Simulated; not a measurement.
# RbZnOs3: from a guess to a relaxed structure

The task: take a trial cell of RbZnOs3 to zero force and stress.

Method: DFT PBE, scalar-relativistic, plane waves, PAW.

3 further runs of the same task are left out: 2 that didn't finish, 1 set aside as unsound or not needed.

## (1) Starting point

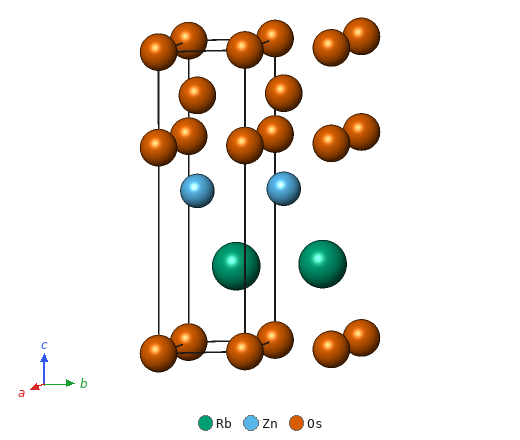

The starting structure, seen slightly off an axis (rubidium teal, zinc blue, osmium orange). 1×2×1 cells are drawn. Atoms on the faces are drawn again on the opposite ones.

Coordinates:

```
Rb Zn Os
1.0
     3.64708    0.00000    0.00000
    -1.82354    3.15847    0.00000
     0.00000    0.00000   12.65901
Rb Zn Os
1 1 3
Direct
  0.33333 0.66667 0.25985
  0.66667 0.33333 0.52463
  0.00000 0.00000 0.00000
  0.00000 0.00000 0.68309
  0.66667 0.33333 0.84154
```

The cell is invented: close-packed layers stacked ABCAC|A (P3m1, No. 156). The dimensions are guesses.

## (2) Probe: one point on a coarse mesh

Contents of input.yaml:

```yaml
crystal:
  lattice:
    - [3.64708259, 0.0, 0.0]
    - [-1.8235413, 3.15846617, 0.0]
    - [0.0, 0.0, 12.65901343]
  atoms:
    - { symbol: Rb, position: [0.33333333, 0.66666667, 0.25984771] }
    - { symbol: Zn, position: [0.66666667, 0.33333333, 0.52463229] }
    - { symbol: Os, position: [0.0, 0.0, 0.0] }
    - { symbol: Os, position: [0.0, 0.0, 0.68308819] }
    - { symbol: Os, position: [0.66666667, 0.33333333, 0.8415441] }
basis:
  ecutwfc: 420
kpoints:
  mp_grid: { grid: [6, 6, 2] }
hamiltonian:
  xc: pbe
scf:
  occupations: { method: gaussian, width: 0.1 }
  lower_state_search: "off"
output:
  forces: true
  stress: true
  eigenvalues: true
```

Started as:

```
> dft run input.yaml --threads 1 --pin off --max-ram 2560MiB --backend cpu --events-out ev --progress --plain --runs-dir out
```

The log of the run, cut to the lines that bear on the results:

```text
Warning: RAYON_NUM_THREADS=1 ignored (pool sized by the plan → 1); use --threads N
[...]
Pseudopotentials: kind: paw
Pseudopotential: Rb, paw, valence charge 9, recommended cutoff 420 eV (normal), Rb.paw
Pseudopotential: Zn, paw, valence charge 12, recommended cutoff 420 eV (normal), Zn.paw
Pseudopotential: Os, paw, valence charge 16, recommended cutoff 420 eV (normal), Os.paw
Functional definition: PBE
[...]
Crystal: 5 atoms, lattice volume = 145.822 Å³
Basis set: ecut = 420 eV, 2779 PW (Γ), exchange–correlation on 50×50×180 points (8 copies of the dense FFT grid, shifted against one another)
Bands: 42, of which v1, the nominal top of the filled ones, is band 35 counted from 1 (34 counted from 0)
[...]
SCF converged after 10 iterations
Free energy (F): -40729.598053 eV
[...]
E sigma→0 (E₀):  -40729.572245 eV
Entropy (-TS):   -0.051616 eV (-10.323 meV/atom)
Fermi energy:    8.910663 eV
[...]
--- Forces (eV/Å), atoms counted from 1 ---
  atom   1  Rb    -0.00000000    -0.00000000    -0.31983649
  atom   2  Zn     0.00000000     0.00000000     1.32088066
  atom   3  Os    -0.00000000    -0.00000000    -3.54325150
  atom   4  Os     0.00000000     0.00000000     2.01680115
  atom   5  Os     0.00000000     0.00000000     0.52546891
[...]
--- Stress (GPa, compression-positive) ---
      -20.834878      -0.000000      -0.000000
       -0.000000     -20.834878      -0.000000
       -0.000000      -0.000000     -23.247087
  P = ⅓ Tr σ = -21.6389 GPa (-216.389 kbar)
--- Band table (eV; the first three rows and the last of 14) ---
[...]
```

Run time: 9.1 s. Hardware: 1 thread of Arm Neoverse V1, shared host; peak memory 0.37 GiB.

The probe gives pressure -21.6 GPa, largest force 3.54 eV/Å, gap on this mesh none (metal). A cheap, loose relaxation comes first.

(Part 1 of 4 ends here.)
